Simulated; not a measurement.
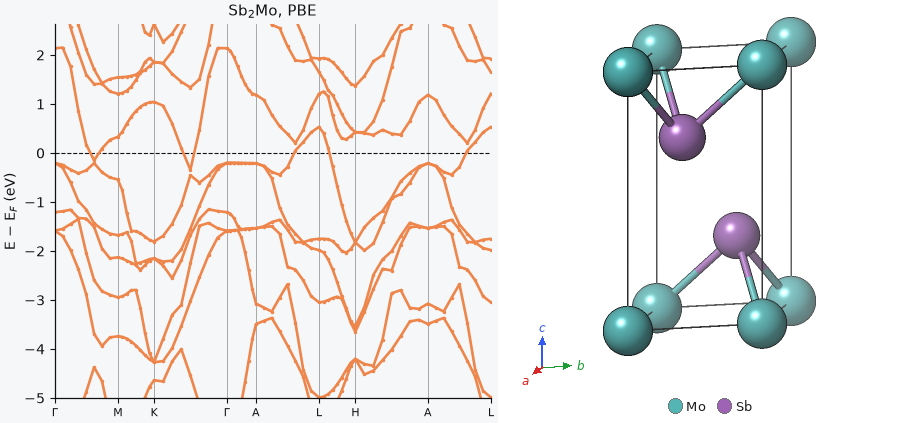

Band structure, beside the structure. Energies are counted from the Fermi level. The path runs straight from each named point to the next.

Structure: Sb₂Mo, space group P-3m1 (No. 164), 3 atoms in the cell; a = 3.48 Å, b = 3.48 Å, c = 6.47 Å, α = 90.00°, β = 90.00°, γ = 120.00°.

Method: DFT, PBE, all-electron PAW with datasets made for the crystal, scalar-relativistic, no spin polarisation, 12×12×7 k mesh, 260 eV cutoff, Fermi-Dirac smearing of 0.03 eV.

Question: Metal, semiconductor or insulator?

Answer: A metal: 2 bands cross the Fermi level along this path.

Question: Which levels at M lie nearest to the Fermi level?

Answer: At M the nearest levels lie 0.54 eV below and 0.33 eV above the Fermi level.

Question: By band count a gap could open at this filling. What closes it?

Answer: The last band that the electron count would fill rises to 0.53 eV above the Fermi level at L, leaving holes there, and the next band dips to 0.34 eV below it between K and Γ, holding electrons: an overlap of 0.88 eV.

The run behind this (3 atoms in its input) took 37 s (wall time) on one thread (processor not recorded). The program was a development build.
